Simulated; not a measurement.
# ZrF2: from a guess to a relaxed structure, part 3 of 4

Where does this trial cell of ZrF2 go when cell and atoms are let free, and does the end survive a random kick?

DFT PBE+D3(BJ), scalar-relativistic, plane waves, PAW.

### 4 Final relaxation

The end of the coarse run is made exact in the group found at a tolerance of 0.06 Å and reduced to its primitive cell.

Contents of input.yaml:

```yaml
crystal:
  lattice:
    - [3.2066212355, 0.0, 0.0]
    - [-1.6033106177, 2.7770154503, 0.0]
    - [0.0, 0.0, 5.3938846774]
  atoms:
    - { symbol: Zr, position: [0.3333333333, 0.6666666667, 0.1949696298] }
    - { symbol: F, position: [0.0, 0.0, 0.9481445888] }
    - { symbol: F, position: [0.3333333333, 0.6666666667, 0.5460514814] }
basis:
  ecutwfc: 420
kpoints:
  mp_grid: { grid: [12, 12, 8] }
hamiltonian:
  xc: pbe
  dispersion: d3bj
scf:
  occupations: { method: gaussian, width: 0.02 }
output:
  forces: true
  stress: true
  eigenvalues: true
  write_density: true
  write_potential: true
  elf: true
  volumetric_format: npy
relax:
  adjacent_minimum: "off"
  f_tol: 0.01
  max_steps: 80
  cell: { stress_tol: 0.05 }
```

Launch:

```
$ dft run input.yaml --threads 1 --pin off --max-ram 2048MiB --backend cpu --events-out ev --progress --plain --runs-dir out
```

The log of the run (excerpt; [...] marks lines left out):

```text
Warning: RAYON_NUM_THREADS=1 ignored (pool sized by the plan → 1); use --threads N
[...]
Pseudopotentials: kind: paw
Pseudopotential: Zr, paw, valence charge 12, recommended cutoff 420 eV (normal), Zr.paw
Pseudopotential: F, paw, valence charge 7, recommended cutoff 420 eV (normal), F.paw
Functional definition: PBE
[...]
Crystal: 3 atoms, lattice volume = 48.032 Å³
[...]
  cell:  # Å, volume = 48.1413 Å³
    - [3.201364823041223, -2.8820236584017786e-11, 7.626994186255892e-19]
    - [-1.6006824114956524, 2.772463263549983, 9.695372081288394e-30]
    - [1.2829431371663004e-18, 7.407075656013872e-19, 5.423969478195495]
  atoms:
    - { symbol: Zr, position: [0.33333333333333326, 0.6666666666666666, 0.1955550933988388] }
    - { symbol: F, position: [1.0265020410891977e-19, -3.6956109053193683e-17, 0.9489690815742959] }
    - { symbol: F, position: [0.33333333333333326, 0.6666666666666666, 0.5446415250268654] }
```

It took 52 s on 1 thread of Arm Neoverse V1, shared host; peak memory 0.42 GiB.

The steps of the relaxation:

| step | energy from step 1 (eV/cell) | largest force component (eV/Å) | pressure (GPa) | volume (Å³) |
| --- | --- | --- | --- | --- |
| 1 | 0.0000 | 0.0179 | -0.01 | 48.03 |
| 2 | -0.0004 | 0.0060 | 0.10 | 47.95 |
| 3 | 0.0001 | 0.0015 | -0.03 | 48.14 |
| 4 | -0.0003 | 0.0018 | -0.01 | 48.14 |

Step 1 is the start. Step 4 repeats the geometry before it on a plane-wave basis chosen anew for that cell, so its energy need not be comparable with the rows above.

|  | before | after | change |
| --- | --- | --- | --- |
| a (Å) | 3.207 | 3.201 | -0.2 % |
| b (Å) | 3.207 | 3.201 | -0.2 % |
| c (Å) | 5.394 | 5.424 | +0.6 % |
| volume (Å³/atom) | 16.01 | 16.05 | +0.2 % |
| shortest distance (Å) | 1.894 | 1.893 | 0.0 % |
| space group (0.01 Å) | P3m1 | P3m1 | same |

The run keeps the 6 symmetry operations of the start, so it could not have lowered the symmetry.

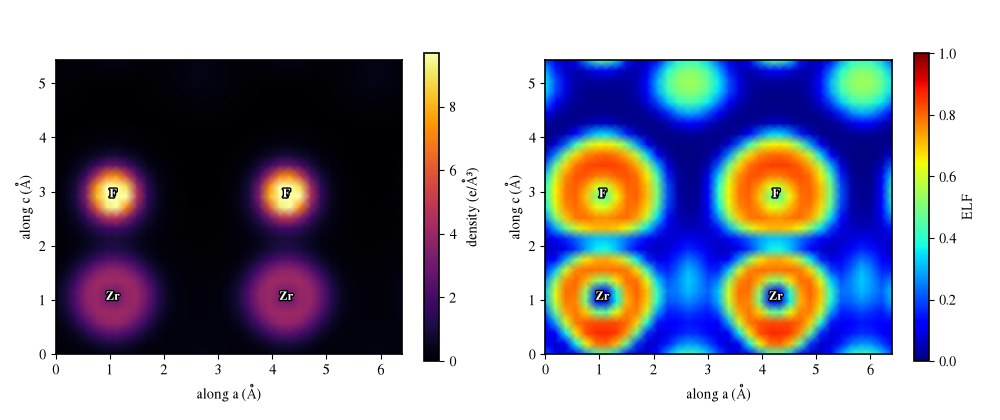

Density (left) and ELF (right) in a lattice plane of the grid's cell (edges 3.20 and 5.42 Å, at 0.667 of the third edge), which holds Zr and F. Only atoms in the plane are labelled; the density scale stops at 9.67 e/Å³. Both are smooth fields of the valence electrons: close to the nuclei they are not physical.

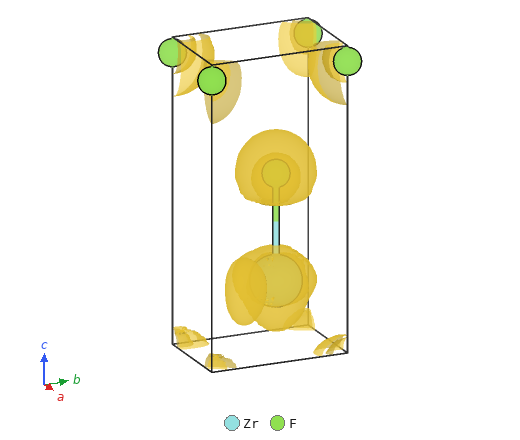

Surface of ELF = 0.78, drawn in one cell.

Maxima of ELF outside the ion cores: 0.91 between the atoms, 1.7 Å from Zr; 0.84 beside F, off the lines to its neighbours, 0.5 Å from F; 0.84 in the shell around F, 0.5 Å from F.

### 5 Variant: mixing.algorithm msr1, mixing.beta 0.9, f_tol 0.02, max_displacement 0.1

input.yaml, as its differences from that of step 4:

```diff
@@ -18,14 +18,12 @@
   occupations: { method: gaussian, width: 0.02 }
+  mixing: { algorithm: msr1, beta: 0.9 }
 output:
   forces: true
+  eigenvalues: true
   stress: true
-  eigenvalues: true
-  write_density: true
-  write_potential: true
-  elf: true
-  volumetric_format: npy
 relax:
   adjacent_minimum: "off"
-  f_tol: 0.01
+  f_tol: 0.02
   max_steps: 80
   cell: { stress_tol: 0.05 }
+  max_displacement: 0.1
```

Launch:

```
$ dft run input.yaml --threads 1 --pin off --max-ram 2048MiB --backend cpu --events-out ev --progress --plain --runs-dir out
```

The log of the run (excerpt; [...] marks lines left out):

```text
Warning: RAYON_NUM_THREADS=1 ignored (pool sized by the plan → 1); use --threads N
[...]
[... 4 set-up lines as earlier in the session ...]
[...]
Crystal: 3 atoms, lattice volume = 48.032 Å³
[...]
  cell:  # Å, volume = 48.1465 Å³
    - [3.201280740161022, -2.8819479758295147e-11, 7.877419422058237e-19]
    - [-1.6006403700555525, 2.7723904456397053, 9.986861578371402e-30]
    - [1.3250673776993306e-18, 7.650280072125864e-19, 5.424839868520422]
  atoms:
    - { symbol: Zr, position: [0.3333333333333332, 0.6666666666666665, 0.19556417282390676] }
    - { symbol: F, position: [1.0729608176356691e-19, -3.6953786114366317e-17, 0.9490063975503306] }
    - { symbol: F, position: [0.3333333333333332, 0.6666666666666665, 0.5445951296257624] }
```

It took 50 s on 1 thread of Arm Neoverse V1, shared host; peak memory 0.41 GiB.

```tsv
run	ending	energy change	pressure (GPa)	gap (eV)	force (eV/Å)	cycles	time
step 4	converged	0	0.0	0.33	0.00	-	52 s
variant	converged	0.0 meV/atom	0.0	0.33	0.00	-	50 s
```

The changed mixing, convergence setting and walk settings doesn't alter the result here (within 0.5 meV/atom).

### 6 Kick test: the unmoved cell on a coarse mesh

Contents of input.yaml:

```yaml
crystal:
  lattice:
    - [-1.6006824115, 2.7724632635, 0.0]
    - [0.0, 0.0, 5.4239694782]
    - [4.8020472346, 2.7724632635, 0.0]
  atoms:
    - { symbol: Zr, position: [0.5, 0.1955550934, 0.1666666667] }
    - { symbol: Zr, position: [0.0, 0.1955550934, 0.6666666667] }
    - { symbol: F, position: [1.0, 0.9489690816, 0.0] }
    - { symbol: F, position: [0.5, 0.9489690816, 0.5] }
    - { symbol: F, position: [0.5, 0.544641525, 0.1666666667] }
    - { symbol: F, position: [0.0, 0.544641525, 0.6666666667] }
basis:
  ecutwfc: 420
kpoints:
  mp_grid: { grid: [4, 4, 4] }
hamiltonian:
  xc: pbe
  dispersion: d3bj
scf:
  occupations: { method: gaussian, width: 0.1 }
  lower_state_search: "off"
output:
  forces: true
  stress: true
  eigenvalues: true
```

Launch:

```
$ dft run input.yaml --threads 1 --pin off --max-ram 2048MiB --backend cpu --events-out ev --progress --plain --runs-dir out
```

The log of the run (excerpt; [...] marks lines left out):

```text
[...]
SCF converged after 8 iterations
Free energy (F): -11606.689984 eV
[...]
E sigma→0 (E₀):  -11606.689984 eV
Entropy (-TS):   -0.000000 eV (-0.000 meV/atom)
Fermi energy:    8.100587 eV
[...]
--- Forces (eV/Å), atoms counted from 1 ---
  atom   1  Zr    -0.04668454    -0.02695333    -0.05680862
  atom   2  Zr    -0.04668454    -0.02695333    -0.05680862
  atom   3  F      0.05438798     0.03140091     0.05532265
  atom   4  F      0.05438798     0.03140091     0.05532265
  atom   5  F     -0.00770558    -0.00444882     0.00142968
  atom   6  F     -0.00770558    -0.00444882     0.00142968
[...]
--- Stress (GPa, compression-positive) ---
       -0.173023      -0.535159      -0.295296
       -0.535159       0.444925      -0.170489
       -0.295296      -0.170489      -0.209727
  P = ⅓ Tr σ = 0.0207 GPa (0.207 kbar)
--- Band table (eV; the first three rows and the last of 30) ---
[...]
```

Run time: 8 s. Hardware: 1 thread of Arm Neoverse V1, shared host; peak memory 0.34 GiB.

The cell holds 6 atoms, 2 times the relaxed one.

[end of part 3 of 4]
